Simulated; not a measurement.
# GeHF$_{3}$: geometry relaxation

System: GeHF$_{3}$.
Method: MP2/6-31G*, RHF.

The geometry comes from this level: PBE0-D4/def2-TZVP. Figures and captions count atoms from 1; the log counts them from 0 in places.

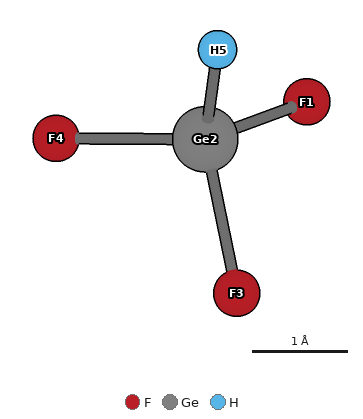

**Figure 1.** The input geometry (ball-and-stick view, seen at a tilt; atoms are numbered from 1 in the order of the input). Sticks mark near contacts. Bond lengths as drawn: F–Ge 1.71 Å and Ge–H 1.52 Å.

**Input file**
```yaml
crystal:
  periodic: [false, false, false]
  atoms:
    - {symbol: F, position_ang: [-0.249800, -0.734100, 1.483000]}
    - {symbol: Ge, position_ang: [0.095600, -0.008700, -0.023300]}
    - {symbol: F, position_ang: [-0.673100, 1.515700, -0.011300]}
    - {symbol: F, position_ang: [-0.708100, -0.944000, -1.204000]}
    - {symbol: H, position_ang: [1.585200, 0.097300, -0.285700]}
basis:
  gaussian: {orbitals: "6-31G*"}
correlation: {method: mp2}
relax: {f_tol: 0.002}
output: {orbitals: {seedname: orbitals}}
```

Machine: 1 thread of Arm Neoverse V1, 24 GiB of memory available, shared host.

Run as:
```bash
dft run run.yaml --threads 1 --pin off --max-ram 3480MiB --events-out events.jsonl --progress --plain --runs-dir runs
```

**Output**
```
The last accepted step is kept in runs//last_step.txt (removed where the run ends without a failure and the disk answers)
Functional definition: HF
  name "HF"
  exchange = exact_x
  correlation = 0
these checks for a lower state are left out or cut short: cluster_reference
795 factors; integrals over basis functions are off by at most 2.0e-4 eV
mean field evaluation 1: about -64599.0270 eV, gradient 4.2e1 eV
mean field evaluation 2: about -64599.0641 eV, gradient 4.2e1 eV
mean field evaluation 4: about -64602.1950 eV, gradient 2.2e0 eV
mean field evaluation 8: about -64602.2126 eV, gradient 2.0e-4 eV
mean field -64602.21258530 eV, -2374.0875235574 hartree, gradient 2.8e-6 eV, S^2 0.000000; 0 other end points of the search recorded, 0 dependent functions left out
12 core orbitals not correlated: weight in the atoms' cores, before any rotation towards them, 1.000 or more for the frozen orbitals, at most 0.000 for the correlated occupied ones
reference -64602.21258530 eV, -2374.0875235574 hartree; 18, 18 occupied and 52, 52 virtual orbitals, 795 factors
second order -21.11740902 eV of doubles, -0.00000000 eV of singles
the calculation of the forces begins
relax step   1: F+E_penalty+E_count = -64623.32999432 eV  Δ(F+E_penalty+E_count) = +0.000e0 eV  max|allowed force component| = 2.572e-1 eV/Å  Δτ_max = 0.0000 Å  (41 SCF iters, accepted)
these checks for a lower state are left out or cut short: starts, cluster_reference, orbital_swaps, neighbouring_geometries, increment
795 factors; integrals over basis functions are off by at most 2.0e-4 eV
mean field evaluation 16: about -64602.2013 eV, gradient 8.7e-4 eV
mean field -64602.20126835 eV, -2374.0871076671 hartree, gradient 4.9e-6 eV, S^2 0.000000; 0 other end points of the search recorded, 0 dependent functions left out
12 core orbitals not correlated: weight in the atoms' cores, before any rotation towards them, 1.000 or more for the frozen orbitals, at most 0.000 for the correlated occupied ones
reference -64602.20126835 eV, -2374.0871076671 hartree; 18, 18 occupied and 52, 52 virtual orbitals, 795 factors
second order -21.13215780 eV of doubles, -0.00000000 eV of singles
the calculation of the forces begins
relax step   2: F+E_penalty+E_count = -64623.33342615 eV  Δ(F+E_penalty+E_count) = -3.432e-3 eV  max|allowed force component| = 9.612e-2 eV/Å  Δτ_max = 0.0074 Å  (32 SCF iters, accepted)
these checks for a lower state are left out or cut short: starts, cluster_reference, orbital_swaps, neighbouring_geometries, increment
795 factors; integrals over basis functions are off by at most 2.0e-4 eV
mean field -64602.19281378 eV, -2374.0867969672 hartree, gradient 1.9e-6 eV, S^2 0.000000; 0 other end points of the search recorded, 0 dependent functions left out
12 core orbitals not correlated: weight in the atoms' cores, before any rotation towards them, 1.000 or more for the frozen orbitals, at most 0.000 for the correlated occupied ones
reference -64602.19281378 eV, -2374.0867969672 hartree; 18, 18 occupied and 52, 52 virtual orbitals, 795 factors
second order -21.14109214 eV of doubles, -0.00000000 eV of singles
the calculation of the forces begins
relax step   3: F+E_penalty+E_count = -64623.33390592 eV  Δ(F+E_penalty+E_count) = -4.798e-4 eV  max|allowed force component| = 9.781e-3 eV/Å  Δτ_max = 0.0031 Å  (33 SCF iters, accepted)
these checks for a lower state are left out or cut short: starts, cluster_reference, orbital_swaps, neighbouring_geometries, increment
795 factors; integrals over basis functions are off by at most 2.0e-4 eV
mean field evaluation 32: about -64602.1930 eV, gradient 1.4e-6 eV
mean field -64602.19303009 eV, -2374.0868049167 hartree, gradient 1.1e-6 eV, S^2 0.000000; 0 other end points of the search recorded, 0 dependent functions left out
12 core orbitals not correlated: weight in the atoms' cores, before any rotation towards them, 1.000 or more for the frozen orbitals, at most 0.000 for the correlated occupied ones
reference -64602.19303009 eV, -2374.0868049167 hartree; 18, 18 occupied and 52, 52 virtual orbitals, 795 factors
second order -21.14087704 eV of doubles, -0.00000000 eV of singles
the calculation of the forces begins
relax step   4: F+E_penalty+E_count = -64623.33390713 eV  Δ(F+E_penalty+E_count) = -1.211e-6 eV  max|allowed force component| = 7.170e-5 eV/Å  Δτ_max = 0.0002 Å  (30 SCF iters, accepted)
```

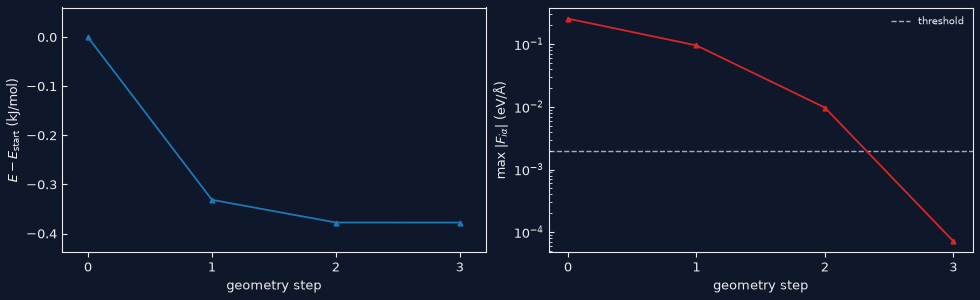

**Figure 2.** Progress of the relaxation, step by step (the first geometry is step 0 here and step 1 in the log). The largest moves after the best rigid fit, 0.010 Å, are those of F1, F3 and F4. By element the largest moves are F 0.010 Å, Ge 0.005 Å, H 0.002 Å. Among the contacts that change: F1–Ge2 1.707 → 1.715 Å, Ge2–H5 1.516 → 1.523 Å. Over 3 geometry steps the energy falls by 0.38 kJ/mol. Largest force component: 0.26 eV/Å at the start, under 0.0001 eV/Å at the end. (Atoms are counted from 1 in the order of the input.)

```
these checks for a lower state are left out or cut short: cluster_reference
795 factors; integrals over basis functions are off by at most 2.0e-4 eV
mean field -64602.19303009 eV, -2374.0868049167 hartree, gradient 1.1e-6 eV, S^2 0.000000; 1 other end points of the search recorded, 0 dependent functions left out
12 core orbitals not correlated: weight in the atoms' cores, before any rotation towards them, 1.000 or more for the frozen orbitals, at most 0.000 for the correlated occupied ones
reference -64602.19303009 eV, -2374.0868049167 hartree; 18, 18 occupied and 52, 52 virtual orbitals, 795 factors
second order -21.14087704 eV of doubles, -0.00000000 eV of singles
the calculation of the forces begins
Total energy: -64623.33390713 eV, -2374.8637178180 hartree
Atom 0 at    -0.246883    -0.738528     1.491974 Å, force     0.000012    -0.000001    -0.000011 eV/Å
Atom 1 at     0.090891    -0.009002    -0.022513 Å, force    -0.000072     0.000003     0.000009 eV/Å
Atom 2 at    -0.672922     1.526073    -0.012141 Å, force     0.000020    -0.000006    -0.000002 eV/Å
Atom 3 at    -0.708186    -0.949785    -1.212629 Å, force     0.000016     0.000001     0.000008 eV/Å
Atom 4 at     1.586899     0.097442    -0.285990 Å, force     0.000024     0.000003    -0.000004 eV/Å
Dipole moment:     0.488329     0.034745    -0.086004 e Å
Checks for a lower state left out: cluster_reference
```

**Trajectory as extended XYZ (Å, eV, eV/Å), 4 frames, from step=1 to step=4**
```
5
Properties=species:S:1:pos:R:3:forces:R:3 step=1 energy=-64623.32999
F    -0.2498   -0.7341    1.4830   -0.0182  -0.1199   0.2475
Ge    0.0956   -0.0087   -0.0233    0.0765   0.0076  -0.0164
F    -0.6731    1.5157   -0.0113   -0.0880   0.2572  -0.0050
F    -0.7081   -0.9440   -1.2040   -0.0942  -0.1537  -0.2043
H     1.5852    0.0973   -0.2857    0.1239   0.0088  -0.0217
5
Properties=species:S:1:pos:R:3:forces:R:3 step=2 energy=-64623.33343
F    -0.2472   -0.7372    1.4892   -0.0168  -0.0460   0.0952
Ge    0.0908   -0.0090   -0.0225    0.0919   0.0075  -0.0175
F    -0.6724    1.5230   -0.0120   -0.0430   0.0961  -0.0001
F    -0.7076   -0.9480   -1.2102   -0.0454  -0.0586  -0.0752
H     1.5862    0.0974   -0.2859    0.0132   0.0009  -0.0023
5
Properties=species:S:1:pos:R:3:forces:R:3 step=3 energy=-64623.33391
F    -0.2469   -0.7385    1.4920    0.0015   0.0013  -0.0028
Ge    0.0911   -0.0090   -0.0225   -0.0098  -0.0007   0.0017
F    -0.6730    1.5261   -0.0121    0.0023  -0.0027  -0.0002
F    -0.7082   -0.9498   -1.2126    0.0023   0.0017   0.0020
H     1.5869    0.0974   -0.2860    0.0037   0.0003  -0.0007
5
Properties=species:S:1:pos:R:3:forces:R:3 step=4 energy=-64623.33391
F    -0.2469   -0.7385    1.4920    0.0000   0.0000   0.0000
Ge    0.0909   -0.0090   -0.0225   -0.0001   0.0000   0.0000
F    -0.6729    1.5261   -0.0121    0.0000   0.0000   0.0000
F    -0.7082   -0.9498   -1.2126    0.0000   0.0000   0.0000
H     1.5869    0.0974   -0.2860    0.0000   0.0000   0.0000
```

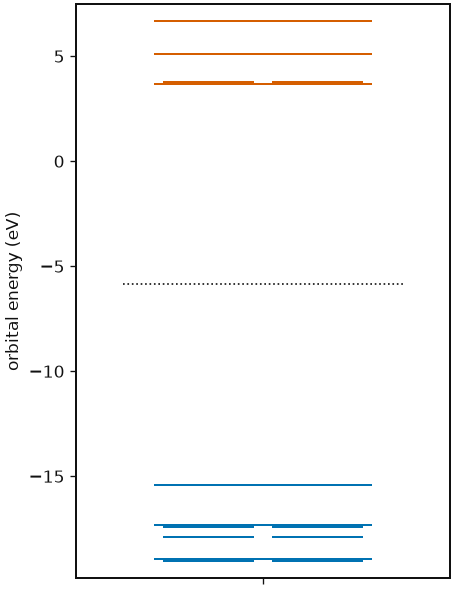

**Figure 3.** Orbital energies near the frontier (SCF reference); the dotted line parts filled from empty levels, and levels within 0.02 eV of each other stand side by side. Highest filled −15.39 eV, lowest empty 3.66 eV, 19.05 eV apart.

**Results in brief**

- outcome: converged
- total energy: −2374.863718 hartree
- SCF energy: −2374.086805 hartree
- MP2 energy: −2374.863718 hartree
- correlation energy: −0.776913 hartree
- basis functions: 82
- largest force: 0.000 eV/Å
- SCF solution under orbital rotations: stable
- HOMO of the SCF reference: −15.39 eV
- LUMO of the SCF reference: 3.66 eV
- wall time: 17 s
- peak memory: 0.17 GiB
